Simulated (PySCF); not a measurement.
# SiHClF (SMILES F[SiH]Cl): UCISD/STO-3G

Aim: the vertical ionisation energy of SiHClF at UCISD/STO-3G, from 2 runs. 

The results are computed with PySCF 2.14.0.

4 further runs of the same task are left out: 4 set aside as unsound or not needed.

**1. Starting point**

SiHClF has 4 atoms, charge 0, and is taken as a doublet. As SMILES, `F[SiH]Cl`. The shape is that of a GFN2-xTB optimisation.

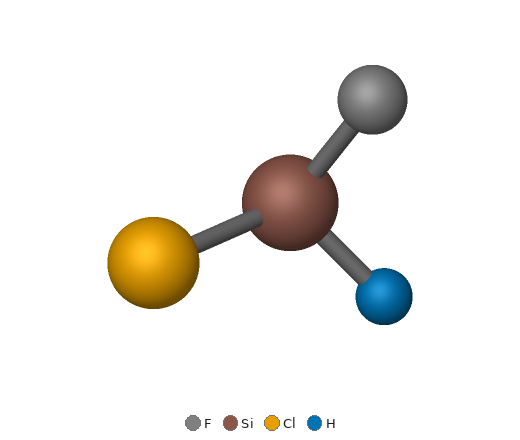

The structure, seen from a chosen angle (fluorine grey, silicon brown, chlorine amber, hydrogen blue).

**2. The energy at UCISD/STO-3G**

File input.py:

```python
from pyscf import gto, scf, ci

mol = gto.M(
    atom='''
F     -1.876404    -0.646872     2.007834
Si    -0.387186    -0.421806    -0.656566
Cl     3.274196    -1.033000     0.142618
H     -1.010607     2.101678    -1.493885
''',
    max_memory=1860,
    spin=1,
    unit='bohr',
    verbose=3,
    charge=0,
    basis='sto-3g',
)

hf = scf.UHF(mol)
hf.conv_tol = 1e-10
hf.kernel()
if not hf.converged:
    hf = hf.newton().run(hf.mo_coeff, hf.mo_occ)

cisd = ci.CISD(hf, frozen=11)
cisd.kernel()
e_tot = cisd.e_tot
print('E = %.10f Eh' % e_tot)
```

Launch:

```sh
$ OMP_NUM_THREADS=1 python input.py
```

The program printed:

```text
converged SCF energy = -838.821379562452  <S^2> = 0.75269527  2S+1 = 2.0026935
E(UCISD) = -838.8830982109835  E_corr = -0.06171864853197859
E = -838.8830982110 Eh
```

Wall time 0.6 s (1 thread of Intel Xeon Platinum 8488C (Sapphire Rapids), shared host); peak memory 0.11 GiB.

**3. The singlet cation at the same level**

File input.py:

```python
from pyscf import gto, scf, ci

system = gto.M(
    atom='''
F   -0.992950  -0.342310   1.062500
Si  -0.204890  -0.223210  -0.347440
Cl   1.732630  -0.546640   0.075470
H   -0.534790   1.112160  -0.790530
''',
    charge=1,
    max_memory=1860,
    verbose=3,
    spin=0,
    basis='sto-3g',
)

hf = scf.RHF(system)
hf.conv_tol = 1e-10
hf.kernel()
if not hf.converged:
    hf = hf.newton().run(hf.mo_coeff, hf.mo_occ)

cisd = ci.CISD(hf, frozen=11)
cisd.kernel()
energy = cisd.e_tot
print('E = %.10f Eh' % energy)
```

Launch:

```sh
$ OMP_NUM_THREADS=1 python input.py
```

The program printed:

```text
converged SCF energy = -838.563093394444
E(RCISD) = -838.661597056593  E_corr = -0.09850366214857639
E = -838.6615970566 Eh
```

Wall time 0.58 s (1 thread of Intel Xeon Platinum 8488C (Sapphire Rapids), shared host); peak memory 0.11 GiB.

**4. Summary of results**

Level: UCISD/STO-3G, 11 core orbitals frozen.

| quantity | value |
| --- | --- |
| doublet SiHClF: total energy | -838.88310 Eh |
| doublet SiHClF: dipole moment (Hartree–Fock density) | 2.86 D |
| doublet SiHClF: HOMO energy (Hartree–Fock orbitals) (highest over α and β) | -7.46 eV |
| doublet SiHClF: LUMO energy (Hartree–Fock orbitals) (lowest over α and β) | 4.53 eV |
| doublet SiHClF: correlation energy (11 core orbitals frozen) | -61.7 mEh |
| doublet SiHClF: ⟨S²⟩ of the reference determinant | 0.753 |
| singlet cation: total energy | -838.66160 Eh |
| singlet cation: HOMO energy (Hartree–Fock orbitals) | -18.20 eV |
| singlet cation: LUMO energy (Hartree–Fock orbitals) | -6.42 eV |
| singlet cation: HOMO–LUMO gap (Hartree–Fock orbitals) | 11.78 eV |
| singlet cation: correlation energy (11 core orbitals frozen) | -98.5 mEh |
| vertical ionisation energy (to the singlet cation) | 6.027 eV |

In words: The vertical ionisation energy comes to 6.03 eV (139 kcal/mol). Only the singlet of the ionised species was computed; a triplet could lie lower. In a minimal basis such a difference can be off by several eV, whatever the method. Mulliken charges (doublet SiHClF) of the mean-field density run from -0.40 on Cl3 to +0.84 on Si2; they depend strongly on the basis.
